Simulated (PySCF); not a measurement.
## Ga2H4Cl2: geometry relaxation

System: Ga2H4Cl2.
Method: PBE0-D3(BJ)/def2-SVP geometry optimisation, gas phase (PySCF 2.14.0).

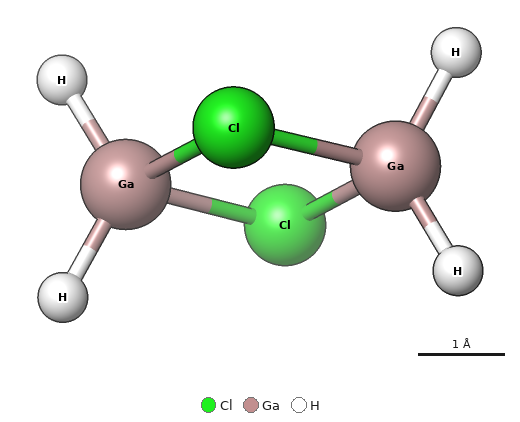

Fig. 1: The structure as given in the input (ball-and-stick view, seen at a tilt). Sticks mark near contacts.

**Input**
```
{"job": {"xc": "PBE0", "basis": "def2-SVP", "d3": "d3bj", "grid": 1, "shake": 0.01, "kind": "geom"}, "charge": 0, "multiplicity": 1}
Cl     0.108270     0.088130    -1.594490
Ga     1.617600     0.108290     0.090490
Cl    -0.105190    -0.114250     1.581860
Ga    -1.587370    -0.108640    -0.103220
H      2.452080    -1.200000     0.037110
H      2.245100     1.528020     0.223670
H     -2.239150    -1.521910    -0.231980
H     -2.436220     1.201230    -0.055900
```

The first line tells a small driver script what to run in PySCF; the rest is the geometry in Å.

Command:
```bash
OMP_NUM_THREADS=1 python <driver script> task.json out
```

**Log**
```
step   0  E = -4771.03198045  max force = 0.036549
step   1  E = -4771.03993375  max force = 0.014761
step   2  E = -4771.04113078  max force = 0.009447
step   3  E = -4771.04185176  max force = 0.001288
step   4  E = -4771.04191027  max force = 0.000966
step   5  E = -4771.04200075  max force = 0.001004
step   6  E = -4771.04204612  max force = 0.001273
step   7  E = -4771.04208059  max force = 0.000829
step   8  E = -4771.04210259  max force = 0.000556
step   9  E = -4771.04211237  max force = 0.000318
optimisation converged
```

**Trajectory as extended XYZ (Å, eV, eV/Å), 10 frames, from step=0 to step=9**
```
8
Properties=species:S:1:pos:R:3:forces:R:3 step=0 energy=-129826.39293
Cl    0.1083    0.0881   -1.5945    0.0354   0.0782  -1.3903
Ga    1.6176    0.1083    0.0905    1.5072   0.1629   0.1997
Cl   -0.1052   -0.1143    1.5819    0.2404  -0.0500   1.3918
Ga   -1.5874   -0.1086   -0.1032   -1.8794  -0.1345  -0.1997
H     2.4521   -1.2000    0.0371   -0.1118  -0.1949   0.0177
H     2.2451    1.5280    0.2237   -0.1786   0.1025   0.0163
H    -2.2391   -1.5219   -0.2320    0.1905  -0.0748  -0.0192
H    -2.4362    1.2012   -0.0559    0.1963   0.1107  -0.0163
8
Properties=species:S:1:pos:R:3:forces:R:3 step=1 energy=-129826.60935
Cl    0.1653    0.1219   -1.6363   -0.0149  -0.0190   0.3992
Ga    1.8136    0.1848    0.1676   -0.6032  -0.0571  -0.0841
Cl   -0.0243   -0.0167    1.7136   -0.0993   0.0183  -0.3994
Ga   -1.6958   -0.0420   -0.0896    0.7590   0.0647   0.0788
H     2.5173   -1.1988    0.1459    0.0081   0.0042  -0.0104
H     2.2790    1.6619    0.2545    0.0273   0.0134  -0.0131
H    -2.1923   -1.5046   -0.1783   -0.0376  -0.0608   0.0138
H    -2.3461    1.3629   -0.0672   -0.0395   0.0363   0.0153
8
Properties=species:S:1:pos:R:3:forces:R:3 step=2 energy=-129826.64193
Cl    0.1664    0.1208   -1.6324   -0.0157  -0.0163   0.2363
Ga    1.7866    0.1816    0.1647   -0.3803  -0.0212  -0.0803
Cl   -0.0279   -0.0126    1.7092   -0.0818   0.0154  -0.2398
Ga   -1.6665   -0.0384   -0.0875    0.4858   0.0256   0.0819
H     2.4897   -1.2021    0.1403    0.0185   0.0007  -0.0006
H     2.2612    1.6577    0.2459    0.0259  -0.0045  -0.0051
H    -2.1688   -1.5047   -0.1692   -0.0249   0.0082   0.0060
H    -2.3241    1.3670   -0.0608   -0.0274  -0.0080   0.0016
8
Properties=species:S:1:pos:R:3:forces:R:3 step=3 energy=-129826.66155
Cl    0.1572    0.1139   -1.6280    0.0097  -0.0084  -0.0662
Ga    1.7402    0.1753    0.1481    0.0485  -0.0004  -0.0496
Cl   -0.0265    0.0015    1.7047   -0.0363   0.0113   0.0592
Ga   -1.6152   -0.0313   -0.0715   -0.0041  -0.0002   0.0609
H     2.4460   -1.2085    0.1267    0.0169   0.0049   0.0072
H     2.2376    1.6453    0.2212    0.0204  -0.0052  -0.0013
H    -2.1324   -1.4936   -0.1439   -0.0289   0.0004  -0.0011
H    -2.2902    1.3669   -0.0471   -0.0261  -0.0025  -0.0090
8
Properties=species:S:1:pos:R:3:forces:R:3 step=4 energy=-129826.66314
Cl    0.1505    0.1098   -1.6304    0.0119  -0.0080  -0.0177
Ga    1.7446    0.1741    0.1400    0.0130  -0.0011  -0.0423
Cl   -0.0202    0.0073    1.7074   -0.0315   0.0114   0.0122
Ga   -1.6187   -0.0303   -0.0630    0.0166  -0.0013   0.0497
H     2.4508   -1.2096    0.1224    0.0088   0.0020   0.0034
H     2.2466    1.6428    0.2114    0.0120  -0.0053  -0.0064
H    -2.1404   -1.4920   -0.1343   -0.0162   0.0084   0.0055
H    -2.2965    1.3672   -0.0433   -0.0145  -0.0061  -0.0043
8
Properties=species:S:1:pos:R:3:forces:R:3 step=5 energy=-129826.66560
Cl    0.1256    0.0940   -1.6348    0.0182  -0.0016   0.0508
Ga    1.7501    0.1678    0.1084   -0.0136  -0.0019  -0.0145
Cl    0.0027    0.0313    1.7124   -0.0069   0.0057  -0.0516
Ga   -1.6208   -0.0246   -0.0306    0.0002  -0.0025   0.0133
H     2.4546   -1.2171    0.1025   -0.0111  -0.0061  -0.0032
H     2.2701    1.6312    0.1678   -0.0080  -0.0013  -0.0174
H    -2.1575   -1.4825   -0.0910    0.0105   0.0094   0.0186
H    -2.3081    1.3694   -0.0245    0.0106  -0.0017   0.0040
8
Properties=species:S:1:pos:R:3:forces:R:3 step=6 energy=-129826.66683
Cl    0.1005    0.0790   -1.6351    0.0185   0.0073   0.0654
Ga    1.7531    0.1598    0.0763   -0.0126  -0.0012   0.0091
Cl    0.0266    0.0552    1.7128    0.0135  -0.0050  -0.0626
Ga   -1.6211   -0.0171    0.0019   -0.0285  -0.0023  -0.0152
H     2.4511   -1.2286    0.0794   -0.0209  -0.0097  -0.0047
H     2.2889    1.6182    0.1180   -0.0176   0.0018  -0.0208
H    -2.1689   -1.4718   -0.0412    0.0238   0.0044   0.0227
H    -2.3136    1.3747   -0.0018    0.0238   0.0046   0.0061
8
Properties=species:S:1:pos:R:3:forces:R:3 step=7 energy=-129826.66777
Cl    0.0791    0.0688   -1.6319    0.0073   0.0116   0.0392
Ga    1.7550    0.1509    0.0488   -0.0037   0.0001   0.0239
Cl    0.0483    0.0732    1.7094    0.0272  -0.0119  -0.0346
Ga   -1.6219   -0.0086    0.0293   -0.0426  -0.0005  -0.0307
H     2.4419   -1.2430    0.0568   -0.0191  -0.0087  -0.0027
H     2.3021    1.6054    0.0699   -0.0156   0.0026  -0.0158
H    -2.1753   -1.4612    0.0071    0.0226  -0.0022   0.0172
H    -2.3126    1.3840    0.0209    0.0239   0.0091   0.0035
8
Properties=species:S:1:pos:R:3:forces:R:3 step=8 energy=-129826.66837
Cl    0.0692    0.0676   -1.6278   -0.0113   0.0065  -0.0028
Ga    1.7557    0.1439    0.0367    0.0024   0.0000   0.0230
Cl    0.0597    0.0775    1.7050    0.0279  -0.0077   0.0064
Ga   -1.6238   -0.0018    0.0410   -0.0286   0.0017  -0.0266
H     2.4307   -1.2556    0.0439   -0.0072  -0.0044   0.0002
H     2.3060    1.5972    0.0429   -0.0039   0.0003  -0.0054
H    -2.1759   -1.4543    0.0345    0.0088  -0.0046   0.0057
H    -2.3052    1.3948    0.0340    0.0119   0.0081  -0.0004
8
Properties=species:S:1:pos:R:3:forces:R:3 step=9 energy=-129826.66864
Cl    0.0686    0.0707   -1.6268   -0.0152   0.0006  -0.0145
Ga    1.7556    0.1407    0.0379   -0.0001  -0.0007   0.0144
Cl    0.0612    0.0734    1.7041    0.0163  -0.0011   0.0163
Ga   -1.6252    0.0016    0.0396   -0.0072   0.0015  -0.0156
H     2.4247   -1.2615    0.0425    0.0005  -0.0017   0.0001
H     2.3055    1.5940    0.0407    0.0032  -0.0020  -0.0005
H    -2.1755   -1.4515    0.0368   -0.0003  -0.0009   0.0003
H    -2.2982    1.4020    0.0353    0.0028   0.0043  -0.0005
```

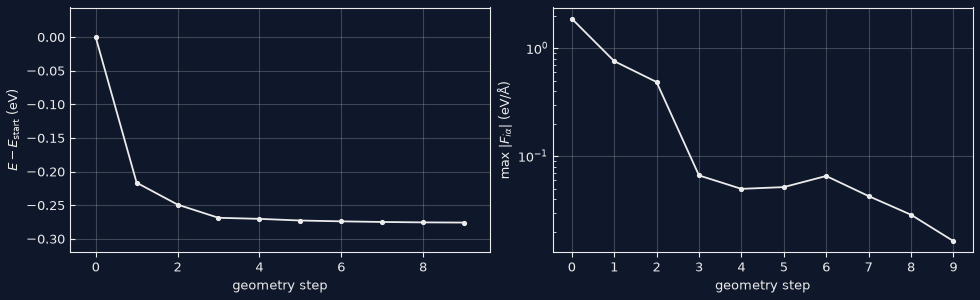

Fig. 2: Progress of the relaxation, step by step (steps are counted from 0).

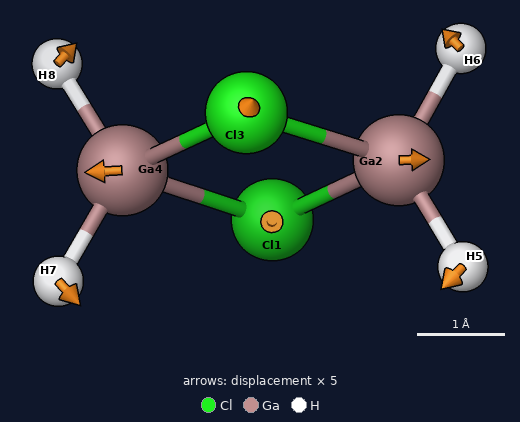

Fig. 3: The starting structure with the displacements as orange arrows, magnified 5 times (ball-and-stick view, seen at a tilt). The two geometries are laid on each other by the best rigid fit. The largest move after the best rigid fit is that of Ga4, 0.091 Å. Largest moves by element: Ga 0.091 Å, H 0.084 Å, Cl 0.075 Å. Distances before and after: Cl3–Ga4 2.244 → 2.371 Å, Cl1–Ga4 2.267 → 2.377 Å, Cl1–Ga2 2.262 → 2.371 Å, Ga2–Cl3 2.289 → 2.377 Å. Among the angles that change: H7–Ga4–H8 122.3° → 133.6°, H5–Ga2–H6 123.7° → 133.8°, Cl1–Ga4–H8 110.7° → 106.3°. After 9 geometry steps the energy has fallen by 0.276 eV. The largest force component goes from 1.9 to 0.016 eV/Å. (Atoms are counted from 1 in the order of the input.)

**Results in brief**

```tsv
quantity	value
outcome	converged
total energy	−4771.042112 hartree
dipole moment	0.01 D
point group	D2h
hardware	1 CPU thread, shared host
wall time	72 s
peak memory	0.51 GiB
```

Hardware used: one thread of Arm Neoverse V1. The machine was shared with other jobs.
